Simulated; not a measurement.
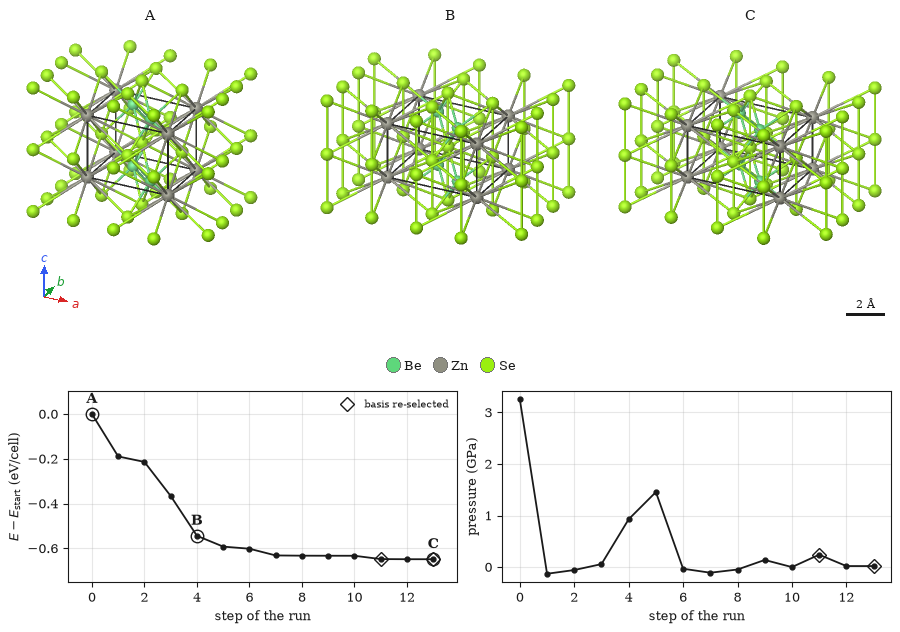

Frames of a relaxation of solid Be$_{2}$ZnSe$_{3}$ (a generated structure, set up in P6/mmm), marked on the history of the run. Style: ball-and-stick. Shown: the cell of the calculation, slightly off an axis.

All numbers below come from an electronic-structure code, DFT PBE, scalar-relativistic, plane waves, PAW. Settings: plane-wave cutoff 420 eV; k-point mesh 6 × 6 × 12; occupations gaussian; smearing width 0.1 eV; no spin polarisation; cell and atoms relaxed; force threshold 0.01 eV/Å; at most 80 steps.

**What happens along the run?**

The energy falls by 0.649 eV per cell of the calculation in 11 accepted moves (13 points after the start). All forces vanish by symmetry, so only the cell relaxes. The pressure goes from 3.25 to 0.02 GPa. The SCF was repeated twice at an unchanged geometry on a basis and grid sized afresh for the cell, which shifted the energy by 14.8 meV per cell of the calculation at most. No atom moves by more than 0.005 Å relative to the cell. The volume changes by +10.1 %, with a = b 6.047 → 6.945 Å (+14.9 %), c 3.396 → 2.834 Å (−16.5 %). Near-neighbour distances that change, for instance: Se–Se 3.396 → 2.834 Å, Se–Se 3.023 → 3.473 Å, Se–Zn 3.468 → 3.751 Å, Be–Se 2.435 → 2.455 Å. Bond angles that change, for instance: Be–Se–Be 88.4° → 70.5°, Se–Be–Se 88.4° → 70.5°, Be–Se–Be 91.6° → 109.5°. The space group stays P6/mmm (No. 191). Cost: 63 s on 1 thread of AMD EPYC 9R45 96-Core Processor (Zen 5), on a shared host, peak memory 0.59 GiB. Energy changes below include the shifts from bases selected anew. From step 0 to 4: volume +6.7 %, energy −0.544 eV per cell of the calculation. From step 4 to 13: volume +3.2 %, energy −0.105 eV per cell of the calculation.
